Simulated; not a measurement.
## C2F6O: single-point calculation

C2F6O, multiplicity 3, computed with CASSCF/6-311G, ROHF.

The geometry is that of the parent species in another charge or spin state. The geometry comes from this level: PBE0-D4/def2-TZVP.

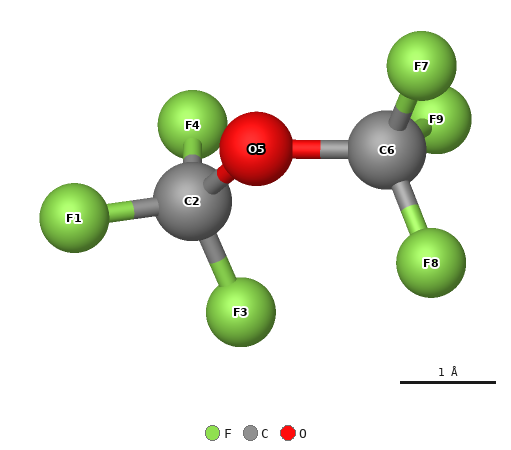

*The input geometry (ball-and-stick view, seen at a tilt; atoms are numbered from 1 in the order of the input).*

Bond lengths as drawn: C–F 1.32 to 1.33 Å and C–O 1.37 Å.

### Input file
```yaml
crystal:
  periodic: [false, false, false]
  atoms:
    - {symbol: F, position_ang: [2.076690, -0.384510, -0.999750]}
    - {symbol: C, position_ang: [0.777760, -0.429490, -0.791080]}
    - {symbol: F, position_ang: [0.159870, 0.303300, -1.706270]}
    - {symbol: F, position_ang: [0.367380, -1.682330, -0.915040]}
    - {symbol: O, position_ang: [0.570650, 0.041580, 0.479900]}
    - {symbol: C, position_ang: [-0.682950, 0.436400, 0.870810]}
    - {symbol: F, position_ang: [-0.666110, 0.487120, 2.186080]}
    - {symbol: F, position_ang: [-0.980110, 1.637760, 0.399820]}
    - {symbol: F, position_ang: [-1.623170, -0.409820, 0.475530]}
basis:
  gaussian:
    orbitals: 6-311G.json
magnetization:
  spin_polarized: false
  initial_magnetization: 2
hamiltonian:
  pseudopotentials: {relativity: none}
correlation:
  active_space: {window: {electrons: 6, orbitals: 5}, shells: [{species: O, l: p, shell: 2}]}
  electrons: all
```

Launch command:
```bash
dft run in.yaml --threads 1 --pin off --max-ram 3480MiB --events-out events.jsonl --progress --plain --runs-dir runs
```

### What the program printed
```
Functional definition: HF
  name "HF"
  exchange = exact_x
  correlation = 0
2295 factors; integrals over basis functions are off by at most 1.3e-7 eV
mean field evaluation 1: about -20309.2878 eV, gradient 6.0e1 eV
mean field evaluation 2: about -20309.2998 eV, gradient 6.0e1 eV
mean field evaluation 4: about -20319.5167 eV, gradient 7.0e0 eV
mean field evaluation 8: about -20319.8849 eV, gradient 1.1e-1 eV
mean field evaluation 16: about -20319.1536 eV, gradient 9.4e0 eV
mean field evaluation 32: about -20319.7569 eV, gradient 1.8e0 eV
mean field -20319.88498657 eV, -746.7419999437 hartree, gradient 1.5e-6 eV, S^2 2.000000; 6 other end points of the search recorded, 0 dependent functions left out
reference -20319.88498657 eV, -746.7419999437 hartree; 38, 36 occupied and 79, 81 virtual orbitals, 2295 factors
state -20320.71854760 eV, -746.7726327466 hartree
Total energy: -20320.71854760 eV, -746.7726327466 hartree
Checks for a lower state left out: starts, orbital_swaps
```

### Summary

- outcome: converged
- total energy: −746.772633 hartree
- SCF energy: −746.742000 hartree
- CASSCF energy: −746.772633 hartree
- correlation energy: −0.030633 hartree
- basis functions: 117
- ⟨S²⟩: 2.000
- SCF solution under orbital rotations: stable
- hardware: 1 thread of Arm Neoverse V2, 24 GiB of memory available, shared host
- wall time: 26 s
- peak memory: 0.57 GiB
